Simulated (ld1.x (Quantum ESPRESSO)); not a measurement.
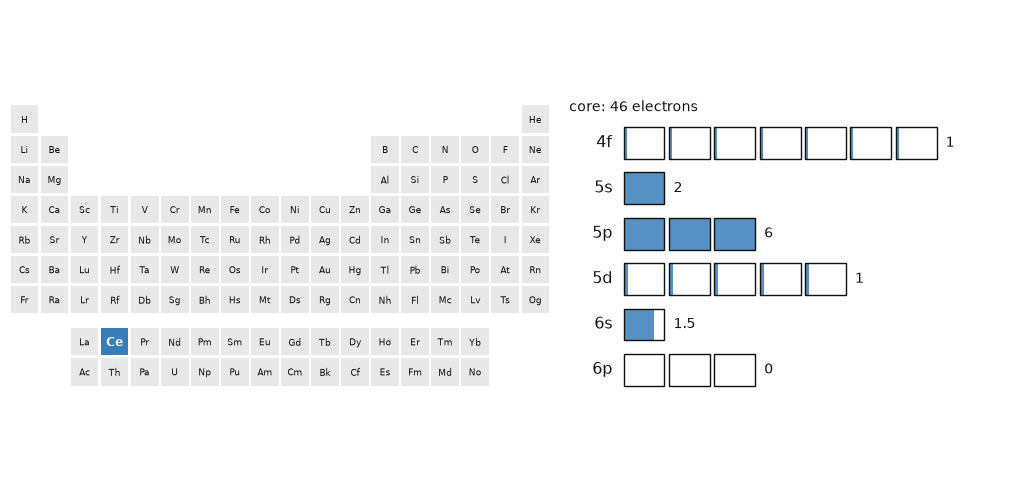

*Left, the place of cerium in the periodic table; right, the valence shells of the reference configuration: a box for each of the 2l + 1 orbitals, shaded by the share of the shell that is filled, with the electron count at the right.*

# Pseudopotential generation, with input and output: Ce

System: cerium (Ce, Z = 58), core [Kr] 4d10, reference valence 4f1 5s2 5p6 5d1 6s1.5 6p0 (an ion of charge +0.5), valence charge 12.
Method: ultrasoft potential, PBEsol, scalar-relativistic, made with ld1.x (Quantum ESPRESSO) 7.5.

## The input
```
 &input
   title='Ce', zed=58., rel=1, dft='PBESOL', iswitch=3,
   config='[Xe] 4f1 5d1 6s1.5 6p0',
   nld=4, rlderiv=3.60, eminld=-5.0, emaxld=5.0, deld=0.02
 /
 &inputp
   pseudotype=3, tm=.true., lloc=-1, rcloc=1.75,
   nlcc=.false.,
   which_augfun='PSQ', rmatch_augfun=0.65,
   file_pseudopw='Ce.UPF', file_wfcaegen='ae.wfc', file_wfcncgen='nc.wfc', file_beta='beta', file_chi='chi', file_wfcusgen='us.wfc'
 /
8
5S  1  0   2.00   0.00  1.95  2.00  0.0
6S  2  0   1.50   0.00  1.95  2.00  0.0
5P  2  1   6.00   0.00  2.40  3.30  0.0
6P  3  1   0.00   0.00  2.40  3.30  0.0
5D  3  2   1.00   0.00  2.55  3.05  0.0
5D  3  2   0.00   3.30  2.55  3.05  0.0
4F  4  3   1.00   0.00  0.80  1.05  0.0
4F  4  3   0.00   0.05  0.80  1.05  0.0
 &test
   configts(1)='4f1 5s2 5p6 5d1 6s1.5 6p0'
 /
```

Hardware: 1 CPU thread, shared host.

Command:
```bash
ld1.x < Ce.in > Ce.out
```

## Output
```
     Program LD1 v.7.5
     --------------------------- All-electron run ----------------------------

     Ce
     scalar relativistic calculation

     atomic number is 58.00
     dft =PBESOL   lsd =0 sic =0 latt =0  beta=0.20 tr2=1.0E-14
     Exchange-correlation= PBESOL
                           (   1   4  10   8   0   0   0)
     mesh =1255 r(mesh) = 100.94310 a.u. xmin = -7.00 dx = 0.01250
     1 Ry =  13.60569312 eV, c = 137.03599908

     n l     nl                  e(Ry)          e(Ha)          e(eV)
     1 0     1S 1( 2.00)     -2958.7414     -1479.3707    -40255.7277
     2 0     2S 1( 2.00)      -473.9354      -236.9677     -6448.2193
     2 1     2P 1( 6.00)      -424.5321      -212.2660     -5776.0530
     3 0     3S 1( 2.00)      -102.2024       -51.1012     -1390.5345
     3 1     3P 1( 6.00)       -86.4928       -43.2464     -1176.7945
     4 0     4S 1( 2.00)       -20.8318       -10.4159      -283.4308
     4 1     4P 1( 6.00)       -15.7027        -7.8514      -213.6467
     3 2     3D 1(10.00)       -64.1658       -32.0829      -873.0199
     5 0     5S 1( 2.00)        -3.1929        -1.5965       -43.4420
     5 1     5P 1( 6.00)        -1.9146        -0.9573       -26.0497
     4 2     4D 1(10.00)        -8.3224        -4.1612      -113.2317
     4 3     4F 1( 1.00)        -0.6064        -0.3032        -8.2506
     5 2     5D 1( 1.00)        -0.4207        -0.2103        -5.7239
     6 0     6S 1( 1.50)        -0.4472        -0.2236        -6.0844
     6 1     6P 1( 0.00)        -0.2441        -0.1221        -3.3212

     final scf error:  9.2E-15 reached in  31 iterations

     Etot =  -17714.018638 Ry,   -8857.009319 Ha, -241011.501568 eV

     Ekin =   18774.700081 Ry,    9387.350040 Ha,  255442.807772 eV
     Encl =  -42904.845561 Ry,  -21452.422780 Ha, -583750.162192 eV
     Eh   =    6827.621739 Ry,    3413.810869 Ha,   92894.526139 eV
     Exc  =    -411.494897 Ry,    -205.747448 Ha,   -5598.673287 eV

     normalization and overlap integrals

     s(1S/1S) =  1.000000  <r> =   0.0246  <r2> =    0.0008  r(max) =   0.0158
     s(2S/2S) =  1.000000  <r> =   0.1052  <r2> =    0.0131  r(max) =   0.0887
     s(2P/2P) =  1.000000  <r> =   0.0924  <r2> =    0.0104  r(max) =   0.0717
     s(3S/3S) =  1.000000  <r> =   0.2788  <r2> =    0.0888  r(max) =   0.2534
     s(3P/3P) =  1.000000  <r> =   0.2768  <r2> =    0.0888  r(max) =   0.2502
     s(4S/4S) =  1.000000  <r> =   0.6375  <r2> =    0.4584  r(max) =   0.5928
     s(4P/4P) =  1.000000  <r> =   0.6750  <r2> =    0.5179  r(max) =   0.6154
     s(3D/3D) =  1.000000  <r> =   0.2537  <r2> =    0.0758  r(max) =   0.2049
     s(5S/5S) =  1.000000  <r> =   1.5164  <r2> =    2.5831  r(max) =   1.3697
     s(5P/5P) =  1.000000  <r> =   1.7579  <r2> =    3.5019  r(max) =   1.5520
     s(4D/4D) =  1.000000  <r> =   0.7445  <r2> =    0.6428  r(max) =   0.6551
     s(4F/4F) =  1.000000  <r> =   1.1015  <r2> =    1.6091  r(max) =   0.7061
     s(5D/5D) =  1.000000  <r> =   2.8238  <r2> =    9.4844  r(max) =   2.1480
     s(6S/6S) =  1.000000  <r> =   4.1298  <r2> =   19.1716  r(max) =   3.6312
     s(6P/6P) =  1.000000  <r> =   5.3006  <r2> =   31.7395  r(max) =   4.6046

     ------------------------ End of All-electron run ------------------------

     --------------------- Generating US pseudopotential ---------------------

      Generating local potential from pseudized AE potential:
      Matching radius rcloc =   1.7500

      Local pseudo, rcloc= 1.759 Estimated cut-off energy=     7.95 Ry
      Wfc-us  5S rcutus= 1.993  Estimated cut-off energy=    13.15 Ry
      Wfc-us  6S rcutus= 1.993  Estimated cut-off energy=    23.65 Ry
      Wfc-us  5P rcutus= 3.286  Estimated cut-off energy=     8.18 Ry
      Wfc-us  6P rcutus= 3.286  Estimated cut-off energy=    15.37 Ry
      Wfc-us  5D rcutus= 3.048  Estimated cut-off energy=    12.37 Ry
      Wfc-us  5D rcutus= 3.048  Estimated cut-off energy=    12.99 Ry
      Wfc-us  4F rcutus= 1.040  Estimated cut-off energy=   143.45 Ry
      Wfc-us  4F rcutus= 1.040  Estimated cut-off energy=   146.07 Ry

     Q pseudized with Bessel functions
     Expected ecutrho=    1248.6939 due to l1=  3   l2=  3

 %%%%%%%%%%%%%%%%%%%%%%%%%%%%%%%%%%%%%%%%%%%%%%%%%%%%%%%%%%%%%%%%%%%%%%%%%%%%%%
     Error in routine chargeps (1):
     negative rho
 %%%%%%%%%%%%%%%%%%%%%%%%%%%%%%%%%%%%%%%%%%%%%%%%%%%%%%%%%%%%%%%%%%%%%%%%%%%%%%

     stopping ...
```

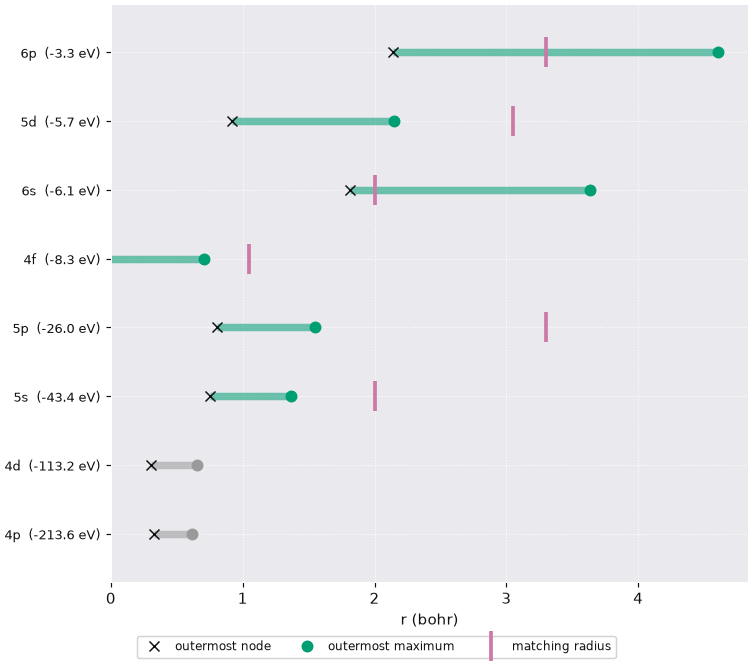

*Outer shells of the all-electron reference atom: each bar runs from the outermost node (or the nucleus) to the outermost maximum of u(r); the tick is the radius chosen for the pseudo-wave. Shells without a tick have no pseudo-wave of their own. Levels, nodes and maxima are from ld1.x, scalar-relativistic.*

- Radii against the shells: 5s: 2.00 bohr, outside the maximum; 5p: 3.30 bohr, outside the maximum; 4f: 1.05 bohr, outside the maximum; 6s: 2.00 bohr, between node and maximum; 5d: 3.05 bohr, outside the maximum; 6p: 3.30 bohr, between node and maximum.

## Outcome

```
quantity                value
 outcome  ended with an error
```

## What went wrong

The generator stopped with the message “chargeps: negative rho”. In words: the spherical valence density built from the smooth waves and the augmentation charge turned negative at some radius.

The run behind this lasted 0.16 s of wall time on one thread (processor not recorded).
